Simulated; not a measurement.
The system is linear Au chain, CC set into the chain.

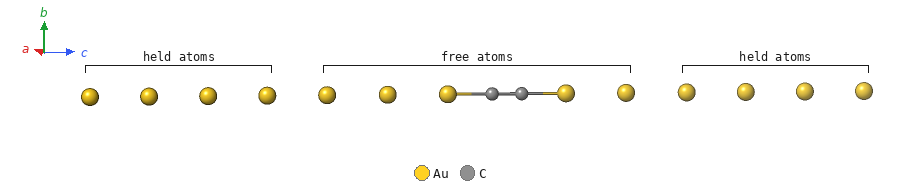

The structure (gold yellow, carbon grey).

The cell holds 15 atoms: 13 Au and 2 C. Cell: a = 7.500 Å, b = 7.500 Å, c = 35.653 Å, α = 90.0°, β = 90.0°, γ = 90.0°. Regions: held atoms, 8 atoms (8 Au); free atoms, 7 atoms (5 Au and 2 C). Vacuum lies along a and b. The structure's axis is c.

```xyz
15
Lattice="7.5000 0.0000 0.0000 0.0000 7.5000 0.0000 0.0000 0.0000 35.6532" Properties=species:S:1:pos:R:3
Au    3.7500    3.7500    0.0000
Au    3.7500    3.7500    2.5296
Au    3.7500    3.7500    5.0592
Au    3.7500    3.7500    7.5888
Au    3.7500    3.7500   10.1508
Au    3.7500    3.7500   12.7436
Au    3.7500    3.7500   15.3147
Au    3.7500    3.7500   20.3715
Au    3.7500    3.7500   22.9415
Au    3.7500    3.7500   25.5348
Au    3.7500    3.7500   28.0644
Au    3.7500    3.7500   30.5940
Au    3.7500    3.7500   33.1236
C     3.7500    3.7500   17.2106
C     3.7500    3.7500   18.4754
```

Computed with an electronic-structure code: DFT PBEsol, plane waves, PAW; transmission of a junction in a chain. Run with cutoff 420 eV, 1×1×4 k-mesh, Fermi-Dirac occupations, smearing width 0.05 eV, defect CC set into the chain. The largest term of its error estimate for the conductance is 37 %. Spin-orbit coupling is left out.

**Question.** Predict the transmission against energy.

Each channel passes at most one electron wave, so a value between whole numbers means that at least one channel is partly reflected. The transmission at the Fermi level comes to 0.256.

The transmission, one spin by energy, zero at the Fermi level:

```tsv
energy (eV)	transmission, one spin
-2.0000	0.575
-1.7550	0.744
-1.5100	1.06
-1.2650	1.86
-0.9850	1.04
-0.7400	0.681
-0.4950	0.730
-0.2500	1.11
-0.0400	1.81
-0.0050	0.259
0.2400	0.156
0.4850	0.107
0.7650	0.0816
1.0100	0.0709
1.2550	0.0648
1.5000	0.0611
1.7450	0.0585
```

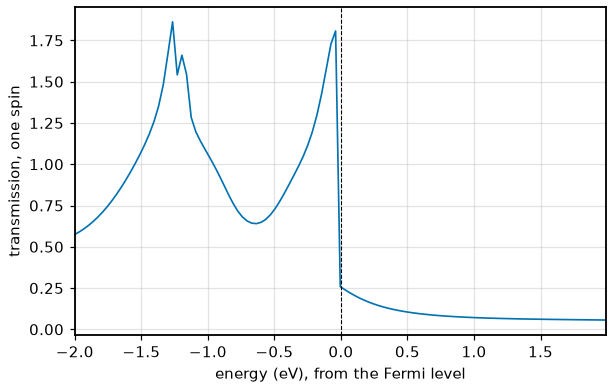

Transmission, one spin against energy.

The run (SCF, transmission and DOS, PBEsol, Au13C2, 15 atoms, k-mesh 1×1×4, cutoff 420 eV) took 78 s on 4 threads of Arm Neoverse V2, shared host.

[Logs are printed without paths, hosts, clocks, repeated set-up lines and the standing remarks that a program may print on its own settings, such as how far it seeks lower states.]

[Hosts, paths, dates, database ids (printed as entryN), source tags and the programs' standing remarks are cut or masked in the printed files.]
